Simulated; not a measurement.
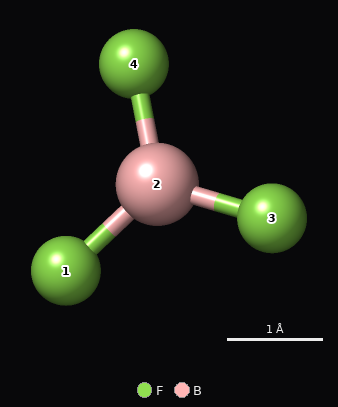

*The input geometry (ball-and-stick view, seen at a tilt; atoms are numbered from 1 in the order of the input).*

## Molecular dynamics, with input and output: BF3 (part 1 of 5)

System: BF3.
Method: RKS revPBE-D4/def2-SVP.

It belongs to a series of runs on one base structure; here: dynamics from the start. Figures and captions count atoms from 1; the log counts them from 0 in places.

### Output
```
Engine: dft, x86_64-unknown-linux-gnu
Functional definition: revPBE
  parameter kappa = 1.245
  parameter beta = 0.06672455060314922
  exchange = pbe_x(kappa = kappa, mu = beta*pi^2/3)
  correlation = pbe_c(beta = beta)
598 factors; their error is unknown
mean field evaluation 1: about -8819.4402 eV, gradient 4.1e1 eV
mean field evaluation 2: about -8814.8461 eV, gradient 7.0e1 eV
mean field evaluation 4: about -8821.8542 eV, gradient 2.8e-1 eV
mean field evaluation 8: about -8821.8217 eV, gradient 7.9e-3 eV
mean field -8821.82165406 eV, -324.1959661412 hartree, gradient 3.5e-5 eV, S^2 0.000000; 0 other end points of the search recorded, 0 dependent functions left out
the calculation of the forces begins
reference -8821.82168393 eV, -324.1959672390 hartree; 16, 16 occupied and 40, 40 virtual orbitals, 598 factors
md step     0: t =     0.00 fs  T =   300.0 K  F+E_penalty+E_count = -8821.97866385 eV  E_kin = 0.077556 eV  conserved = -8821.90110785 eV  (20 SCF iters)
these checks for a lower state are left out or cut short: starts, cluster_reference, orbital_swaps, neighbouring_geometries, increment
598 factors; their error is unknown
mean field evaluation 16: about -8821.8205 eV, gradient 1.3e-5 eV
mean field -8821.82054217 eV, -324.1959252801 hartree, gradient 3.3e-5 eV, S^2 0.000000; 0 other end points of the search recorded, 0 dependent functions left out
the calculation of the forces begins
reference -8821.82057209 eV, -324.1959263794 hartree; 16, 16 occupied and 40, 40 virtual orbitals, 598 factors
md step     1: t =     1.00 fs  T =   296.1 K  F+E_penalty+E_count = -8821.97765451 eV  E_kin = 0.076552 eV  conserved = -8821.90110241 eV  (22 SCF iters)
[... from here on the SCF iterations and repeated set-up lines of each step are left out, up to the last step ...]
md step     2: t =     2.00 fs  T =   284.8 K  F+E_penalty+E_count = -8821.97471809 eV  E_kin = 0.073632 eV  conserved = -8821.90108647 eV  (22 SCF iters)
md step     3: t =     3.00 fs  T =   267.1 K  F+E_penalty+E_count = -8821.97010787 eV  E_kin = 0.069045 eV  conserved = -8821.90106254 eV  (22 SCF iters)
md step     4: t =     4.00 fs  T =   244.3 K  F+E_penalty+E_count = -8821.96420313 eV  E_kin = 0.063169 eV  conserved = -8821.90103453 eV  (22 SCF iters)
md step     5: t =     5.00 fs  T =   218.3 K  F+E_penalty+E_count = -8821.95744792 eV  E_kin = 0.056441 eV  conserved = -8821.90100671 eV  (22 SCF iters)
md step     6: t =     6.00 fs  T =   190.7 K  F+E_penalty+E_count = -8821.95028410 eV  E_kin = 0.049302 eV  conserved = -8821.90098258 eV  (23 SCF iters)
md step     7: t =     7.00 fs  T =   163.0 K  F+E_penalty+E_count = -8821.94309635 eV  E_kin = 0.042132 eV  conserved = -8821.90096399 eV  (23 SCF iters)
md step     8: t =     8.00 fs  T =   136.3 K  F+E_penalty+E_count = -8821.93618319 eV  E_kin = 0.035232 eV  conserved = -8821.90095079 eV  (23 SCF iters)
md step     9: t =     9.00 fs  T =   111.5 K  F+E_penalty+E_count = -8821.92975831 eV  E_kin = 0.028817 eV  conserved = -8821.90094133 eV  (23 SCF iters)
md step    10: t =    10.00 fs  T =    89.1 K  F+E_penalty+E_count = -8821.92397599 eV  E_kin = 0.023043 eV  conserved = -8821.90093333 eV  (22 SCF iters)
md step    11: t =    11.00 fs  T =    69.8 K  F+E_penalty+E_count = -8821.91896578 eV  E_kin = 0.018041 eV  conserved = -8821.90092501 eV  (23 SCF iters)
md step    12: t =    12.00 fs  T =    53.9 K  F+E_penalty+E_count = -8821.91485998 eV  E_kin = 0.013944 eV  conserved = -8821.90091587 eV  (24 SCF iters)
md step    13: t =    13.00 fs  T =    42.1 K  F+E_penalty+E_count = -8821.91180209 eV  E_kin = 0.010895 eV  conserved = -8821.90090682 eV  (24 SCF iters)
md step    14: t =    14.00 fs  T =    34.9 K  F+E_penalty+E_count = -8821.90993273 eV  E_kin = 0.009033 eV  conserved = -8821.90089989 eV  (23 SCF iters)
md step    15: t =    15.00 fs  T =    32.7 K  F+E_penalty+E_count = -8821.90935870 eV  E_kin = 0.008461 eV  conserved = -8821.90089737 eV  (24 SCF iters)
md step    16: t =    16.00 fs  T =    35.6 K  F+E_penalty+E_count = -8821.91011711 eV  E_kin = 0.009216 eV  conserved = -8821.90090108 eV  (24 SCF iters)
md step    17: t =    17.00 fs  T =    43.5 K  F+E_penalty+E_count = -8821.91214743 eV  E_kin = 0.011236 eV  conserved = -8821.90091162 eV  (23 SCF iters)
md step    18: t =    18.00 fs  T =    55.5 K  F+E_penalty+E_count = -8821.91528192 eV  E_kin = 0.014354 eV  conserved = -8821.90092815 eV  (24 SCF iters)
md step    19: t =    19.00 fs  T =    70.8 K  F+E_penalty+E_count = -8821.91925855 eV  E_kin = 0.018310 eV  conserved = -8821.90094854 eV  (24 SCF iters)
md step    20: t =    20.00 fs  T =    88.1 K  F+E_penalty+E_count = -8821.92375437 eV  E_kin = 0.022784 eV  conserved = -8821.90096987 eV  (24 SCF iters)
md step    21: t =    21.00 fs  T =   106.2 K  F+E_penalty+E_count = -8821.92843138 eV  E_kin = 0.027442 eV  conserved = -8821.90098911 eV  (24 SCF iters)
md step    22: t =    22.00 fs  T =   123.7 K  F+E_penalty+E_count = -8821.93298435 eV  E_kin = 0.031981 eV  conserved = -8821.90100378 eV  (23 SCF iters)
md step    23: t =    23.00 fs  T =   139.9 K  F+E_penalty+E_count = -8821.93717987 eV  E_kin = 0.036167 eV  conserved = -8821.90101249 eV  (22 SCF iters)
md step    24: t =    24.00 fs  T =   154.2 K  F+E_penalty+E_count = -8821.94087876 eV  E_kin = 0.039864 eV  conserved = -8821.90101512 eV  (22 SCF iters)
md step    25: t =    25.00 fs  T =   166.4 K  F+E_penalty+E_count = -8821.94403800 eV  E_kin = 0.043025 eV  conserved = -8821.90101275 eV  (22 SCF iters)
md step    26: t =    26.00 fs  T =   176.7 K  F+E_penalty+E_count = -8821.94669376 eV  E_kin = 0.045686 eV  conserved = -8821.90100733 eV  (22 SCF iters)
md step    27: t =    27.00 fs  T =   185.4 K  F+E_penalty+E_count = -8821.94893100 eV  E_kin = 0.047930 eV  conserved = -8821.90100108 eV  (22 SCF iters)
md step    28: t =    28.00 fs  T =   192.8 K  F+E_penalty+E_count = -8821.95084792 eV  E_kin = 0.049852 eV  conserved = -8821.90099603 eV  (22 SCF iters)
md step    29: t =    29.00 fs  T =   199.3 K  F+E_penalty+E_count = -8821.95252413 eV  E_kin = 0.051531 eV  conserved = -8821.90099348 eV  (22 SCF iters)
md step    30: t =    30.00 fs  T =   205.0 K  F+E_penalty+E_count = -8821.95399955 eV  E_kin = 0.053006 eV  conserved = -8821.90099385 eV  (22 SCF iters)
md step    31: t =    31.00 fs  T =   209.9 K  F+E_penalty+E_count = -8821.95526785 eV  E_kin = 0.054271 eV  conserved = -8821.90099663 eV  (22 SCF iters)
md step    32: t =    32.00 fs  T =   213.8 K  F+E_penalty+E_count = -8821.95628398 eV  E_kin = 0.055283 eV  conserved = -8821.90100069 eV  (22 SCF iters)
md step    33: t =    33.00 fs  T =   216.5 K  F+E_penalty+E_count = -8821.95698210 eV  E_kin = 0.055977 eV  conserved = -8821.90100465 eV  (22 SCF iters)
md step    34: t =    34.00 fs  T =   217.7 K  F+E_penalty+E_count = -8821.95729759 eV  E_kin = 0.056290 eV  conserved = -8821.90100727 eV  (23 SCF iters)
md step    35: t =    35.00 fs  T =   217.3 K  F+E_penalty+E_count = -8821.95718681 eV  E_kin = 0.056179 eV  conserved = -8821.90100780 eV  (23 SCF iters)
md step    36: t =    36.00 fs  T =   215.2 K  F+E_penalty+E_count = -8821.95663916 eV  E_kin = 0.055633 eV  conserved = -8821.90100614 eV  (23 SCF iters)
md step    37: t =    37.00 fs  T =   211.5 K  F+E_penalty+E_count = -8821.95567877 eV  E_kin = 0.054676 eV  conserved = -8821.90100285 eV  (23 SCF iters)
md step    38: t =    38.00 fs  T =   206.4 K  F+E_penalty+E_count = -8821.95435595 eV  E_kin = 0.053357 eV  conserved = -8821.90099893 eV  (21 SCF iters)
md step    39: t =    39.00 fs  T =   200.1 K  F+E_penalty+E_count = -8821.95273161 eV  E_kin = 0.051736 eV  conserved = -8821.90099548 eV  (23 SCF iters)
md step    40: t =    40.00 fs  T =   192.9 K  F+E_penalty+E_count = -8821.95085981 eV  E_kin = 0.049866 eV  conserved = -8821.90099338 eV  (23 SCF iters)
md step    41: t =    41.00 fs  T =   184.8 K  F+E_penalty+E_count = -8821.94877430 eV  E_kin = 0.047781 eV  conserved = -8821.90099290 eV  (23 SCF iters)
md step    42: t =    42.00 fs  T =   176.0 K  F+E_penalty+E_count = -8821.94648429 eV  E_kin = 0.045491 eV  conserved = -8821.90099354 eV  (23 SCF iters)
md step    43: t =    43.00 fs  T =   166.3 K  F+E_penalty+E_count = -8821.94398215 eV  E_kin = 0.042988 eV  conserved = -8821.90099414 eV  (23 SCF iters)
md step    44: t =    44.00 fs  T =   155.8 K  F+E_penalty+E_count = -8821.94126198 eV  E_kin = 0.040269 eV  conserved = -8821.90099308 eV  (23 SCF iters)
md step    45: t =    45.00 fs  T =   144.5 K  F+E_penalty+E_count = -8821.93834405 eV  E_kin = 0.037355 eV  conserved = -8821.90098896 eV  (23 SCF iters)
md step    46: t =    46.00 fs  T =   132.7 K  F+E_penalty+E_count = -8821.93529654 eV  E_kin = 0.034315 eV  conserved = -8821.90098114 eV  (23 SCF iters)
md step    47: t =    47.00 fs  T =   121.0 K  F+E_penalty+E_count = -8821.93224511 eV  E_kin = 0.031275 eV  conserved = -8821.90097017 eV  (23 SCF iters)
md step    48: t =    48.00 fs  T =   109.9 K  F+E_penalty+E_count = -8821.92936354 eV  E_kin = 0.028406 eV  conserved = -8821.90095795 eV  (22 SCF iters)
md step    49: t =    49.00 fs  T =   100.2 K  F+E_penalty+E_count = -8821.92684438 eV  E_kin = 0.025897 eV  conserved = -8821.90094721 eV  (22 SCF iters)
md step    50: t =    50.00 fs  T =    92.5 K  F+E_penalty+E_count = -8821.92485632 eV  E_kin = 0.023916 eV  conserved = -8821.90094072 eV  (22 SCF iters)
md step    51: t =    51.00 fs  T =    87.3 K  F+E_penalty+E_count = -8821.92350166 eV  E_kin = 0.022561 eV  conserved = -8821.90094026 eV  (22 SCF iters)
md step    52: t =    52.00 fs  T =    84.5 K  F+E_penalty+E_count = -8821.92278876 eV  E_kin = 0.021843 eV  conserved = -8821.90094595 eV  (23 SCF iters)
md step    53: t =    53.00 fs  T =    83.8 K  F+E_penalty+E_count = -8821.92263044 eV  E_kin = 0.021674 eV  conserved = -8821.90095605 eV  (23 SCF iters)
md step    54: t =    54.00 fs  T =    84.7 K  F+E_penalty+E_count = -8821.92287032 eV  E_kin = 0.021903 eV  conserved = -8821.90096758 eV  (24 SCF iters)
md step    55: t =    55.00 fs  T =    86.5 K  F+E_penalty+E_count = -8821.92332906 eV  E_kin = 0.022352 eV  conserved = -8821.90097721 eV  (24 SCF iters)
md step    56: t =    56.00 fs  T =    88.5 K  F+E_penalty+E_count = -8821.92385594 eV  E_kin = 0.022874 eV  conserved = -8821.90098228 eV  (24 SCF iters)
md step    57: t =    57.00 fs  T =    90.5 K  F+E_penalty+E_count = -8821.92437028 eV  E_kin = 0.023389 eV  conserved = -8821.90098153 eV  (22 SCF iters)
md step    58: t =    58.00 fs  T =    92.5 K  F+E_penalty+E_count = -8821.92488169 eV  E_kin = 0.023906 eV  conserved = -8821.90097528 eV  (24 SCF iters)
md step    59: t =    59.00 fs  T =    94.8 K  F+E_penalty+E_count = -8821.92548565 eV  E_kin = 0.024520 eV  conserved = -8821.90096521 eV  (24 SCF iters)
md step    60: t =    60.00 fs  T =    98.2 K  F+E_penalty+E_count = -8821.92633785 eV  E_kin = 0.025384 eV  conserved = -8821.90095378 eV  (23 SCF iters)
md step    61: t =    61.00 fs  T =   103.2 K  F+E_penalty+E_count = -8821.92761599 eV  E_kin = 0.026672 eV  conserved = -8821.90094361 eV  (23 SCF iters)
md step    62: t =    62.00 fs  T =   110.4 K  F+E_penalty+E_count = -8821.92947857 eV  E_kin = 0.028542 eV  conserved = -8821.90093693 eV  (23 SCF iters)
md step    63: t =    63.00 fs  T =   120.3 K  F+E_penalty+E_count = -8821.93202990 eV  E_kin = 0.031095 eV  conserved = -8821.90093518 eV  (23 SCF iters)
md step    64: t =    64.00 fs  T =   132.9 K  F+E_penalty+E_count = -8821.93529712 eV  E_kin = 0.034358 eV  conserved = -8821.90093886 eV  (23 SCF iters)
md step    65: t =    65.00 fs  T =   148.1 K  F+E_penalty+E_count = -8821.93922213 eV  E_kin = 0.038275 eV  conserved = -8821.90094755 eV  (23 SCF iters)
md step    66: t =    66.00 fs  T =   165.2 K  F+E_penalty+E_count = -8821.94366782 eV  E_kin = 0.042708 eV  conserved = -8821.90096013 eV  (23 SCF iters)
md step    67: t =    67.00 fs  T =   183.6 K  F+E_penalty+E_count = -8821.94843578 eV  E_kin = 0.047461 eV  conserved = -8821.90097506 eV  (22 SCF iters)
md step    68: t =    68.00 fs  T =   202.3 K  F+E_penalty+E_count = -8821.95329049 eV  E_kin = 0.052300 eV  conserved = -8821.90099071 eV  (22 SCF iters)
md step    69: t =    69.00 fs  T =   220.4 K  F+E_penalty+E_count = -8821.95798466 eV  E_kin = 0.056979 eV  conserved = -8821.90100574 eV  (22 SCF iters)
md step    70: t =    70.00 fs  T =   237.0 K  F+E_penalty+E_count = -8821.96228043 eV  E_kin = 0.061261 eV  conserved = -8821.90101926 eV  (23 SCF iters)
md step    71: t =    71.00 fs  T =   251.2 K  F+E_penalty+E_count = -8821.96596283 eV  E_kin = 0.064932 eV  conserved = -8821.90103104 eV  (22 SCF iters)
md step    72: t =    72.00 fs  T =   262.3 K  F+E_penalty+E_count = -8821.96884402 eV  E_kin = 0.067803 eV  conserved = -8821.90104125 eV  (23 SCF iters)
md step    73: t =    73.00 fs  T =   269.7 K  F+E_penalty+E_count = -8821.97076046 eV  E_kin = 0.069710 eV  conserved = -8821.90105028 eV  (22 SCF iters)
md step    74: t =    74.00 fs  T =   272.7 K  F+E_penalty+E_count = -8821.97156716 eV  E_kin = 0.070509 eV  conserved = -8821.90105834 eV  (22 SCF iters)
md step    75: t =    75.00 fs  T =   271.0 K  F+E_penalty+E_count = -8821.97113506 eV  E_kin = 0.070070 eV  conserved = -8821.90106510 eV  (23 SCF iters)
md step    76: t =    76.00 fs  T =   264.1 K  F+E_penalty+E_count = -8821.96935679 eV  E_kin = 0.068287 eV  conserved = -8821.90106952 eV  (22 SCF iters)
md step    77: t =    77.00 fs  T =   251.8 K  F+E_penalty+E_count = -8821.96616356 eV  E_kin = 0.065094 eV  conserved = -8821.90106995 eV  (22 SCF iters)
md step    78: t =    78.00 fs  T =   234.0 K  F+E_penalty+E_count = -8821.96155121 eV  E_kin = 0.060487 eV  conserved = -8821.90106454 eV  (22 SCF iters)
md step    79: t =    79.00 fs  T =   211.0 K  F+E_penalty+E_count = -8821.95560933 eV  E_kin = 0.054558 eV  conserved = -8821.90105180 eV  (22 SCF iters)
md step    80: t =    80.00 fs  T =   183.8 K  F+E_penalty+E_count = -8821.94854407 eV  E_kin = 0.047513 eV  conserved = -8821.90103124 eV  (22 SCF iters)
md step    81: t =    81.00 fs  T =   153.5 K  F+E_penalty+E_count = -8821.94068535 eV  E_kin = 0.039682 eV  conserved = -8821.90100377 eV  (23 SCF iters)
md step    82: t =    82.00 fs  T =   121.8 K  F+E_penalty+E_count = -8821.93247183 eV  E_kin = 0.031500 eV  conserved = -8821.90097180 eV  (23 SCF iters)
md step    83: t =    83.00 fs  T =    90.8 K  F+E_penalty+E_count = -8821.92441269 eV  E_kin = 0.023474 eV  conserved = -8821.90093885 eV  (22 SCF iters)
md step    84: t =    84.00 fs  T =    62.4 K  F+E_penalty+E_count = -8821.91703169 eV  E_kin = 0.016123 eV  conserved = -8821.90090892 eV  (24 SCF iters)
md step    85: t =    85.00 fs  T =    38.4 K  F+E_penalty+E_count = -8821.91080432 eV  E_kin = 0.009919 eV  conserved = -8821.90088556 eV  (24 SCF iters)
md step    86: t =    86.00 fs  T =    20.2 K  F+E_penalty+E_count = -8821.90610159 eV  E_kin = 0.005230 eV  conserved = -8821.90087110 eV  (23 SCF iters)
md step    87: t =    87.00 fs  T =     8.8 K  F+E_penalty+E_count = -8821.90315306 eV  E_kin = 0.002287 eV  conserved = -8821.90086639 eV  (17 SCF iters)
md step    88: t =    88.00 fs  T =     4.5 K  F+E_penalty+E_count = -8821.90203555 eV  E_kin = 0.001165 eV  conserved = -8821.90087031 eV  (17 SCF iters)
md step    89: t =    89.00 fs  T =     7.0 K  F+E_penalty+E_count = -8821.90268931 eV  E_kin = 0.001809 eV  conserved = -8821.90088059 eV  (17 SCF iters)
md step    90: t =    90.00 fs  T =    15.7 K  F+E_penalty+E_count = -8821.90495342 eV  E_kin = 0.004059 eV  conserved = -8821.90089445 eV  (23 SCF iters)
md step    91: t =    91.00 fs  T =    29.8 K  F+E_penalty+E_count = -8821.90860873 eV  E_kin = 0.007699 eV  conserved = -8821.90090963 eV  (22 SCF iters)
md step    92: t =    92.00 fs  T =    48.3 K  F+E_penalty+E_count = -8821.91341463 eV  E_kin = 0.012490 eV  conserved = -8821.90092463 eV  (23 SCF iters)
md step    93: t =    93.00 fs  T =    70.4 K  F+E_penalty+E_count = -8821.91913084 eV  E_kin = 0.018191 eV  conserved = -8821.90093937 eV  (24 SCF iters)
md step    94: t =    94.00 fs  T =    95.0 K  F+E_penalty+E_count = -8821.92551995 eV  E_kin = 0.024565 eV  conserved = -8821.90095465 eV  (22 SCF iters)
md step    95: t =    95.00 fs  T =   121.3 K  F+E_penalty+E_count = -8821.93233572 eV  E_kin = 0.031364 eV  conserved = -8821.90097153 eV  (22 SCF iters)
md step    96: t =    96.00 fs  T =   148.2 K  F+E_penalty+E_count = -8821.93930723 eV  E_kin = 0.038317 eV  conserved = -8821.90099059 eV  (22 SCF iters)
md step    97: t =    97.00 fs  T =   174.5 K  F+E_penalty+E_count = -8821.94613038 eV  E_kin = 0.045119 eV  conserved = -8821.90101138 eV  (22 SCF iters)
md step    98: t =    98.00 fs  T =   199.0 K  F+E_penalty+E_count = -8821.95247505 eV  E_kin = 0.051443 eV  conserved = -8821.90103230 eV  (22 SCF iters)
md step    99: t =    99.00 fs  T =   220.3 K  F+E_penalty+E_count = -8821.95801005 eV  E_kin = 0.056959 eV  conserved = -8821.90105093 eV  (22 SCF iters)
md step   100: t =   100.00 fs  T =   237.4 K  F+E_penalty+E_count = -8821.96244098 eV  E_kin = 0.061376 eV  conserved = -8821.90106463 eV  (22 SCF iters)
md step   101: t =   101.00 fs  T =   249.4 K  F+E_penalty+E_count = -8821.96555108 eV  E_kin = 0.064480 eV  conserved = -8821.90107134 eV  (22 SCF iters)
md step   102: t =   102.00 fs  T =   255.9 K  F+E_penalty+E_count = -8821.96723402 eV  E_kin = 0.066164 eV  conserved = -8821.90107000 eV  (22 SCF iters)
md step   103: t =   103.00 fs  T =   257.0 K  F+E_penalty+E_count = -8821.96751016 eV  E_kin = 0.066449 eV  conserved = -8821.90106095 eV  (22 SCF iters)
md step   104: t =   104.00 fs  T =   253.3 K  F+E_penalty+E_count = -8821.96652183 eV  E_kin = 0.065476 eV  conserved = -8821.90104573 eV  (22 SCF iters)
md step   105: t =   105.00 fs  T =   245.6 K  F+E_penalty+E_count = -8821.96450924 eV  E_kin = 0.063482 eV  conserved = -8821.90102677 eV  (22 SCF iters)
md step   106: t =   106.00 fs  T =   235.0 K  F+E_penalty+E_count = -8821.96177197 eV  E_kin = 0.060765 eV  conserved = -8821.90100693 eV  (22 SCF iters)
md step   107: t =   107.00 fs  T =   222.9 K  F+E_penalty+E_count = -8821.95862377 eV  E_kin = 0.057635 eV  conserved = -8821.90098897 eV  (22 SCF iters)
md step   108: t =   108.00 fs  T =   210.3 K  F+E_penalty+E_count = -8821.95534877 eV  E_kin = 0.054374 eV  conserved = -8821.90097511 eV  (22 SCF iters)
md step   109: t =   109.00 fs  T =   198.0 K  F+E_penalty+E_count = -8821.95216624 eV  E_kin = 0.051200 eV  conserved = -8821.90096673 eV  (22 SCF iters)
```

Time and hardware: the revPBE-D4/def2-SVP dynamics run behind this (4 atoms in its input) took 2.7 min of wall time on one thread of Intel Xeon Platinum 8259CL (Skylake/Cascade Lake). Launch command: `dft run input.yaml --threads 1 --pin off --max-ram 2048MiB --backend cpu --events-out ev --progress --plain --runs-dir out`. The host was shared with other jobs. The program was a development build.
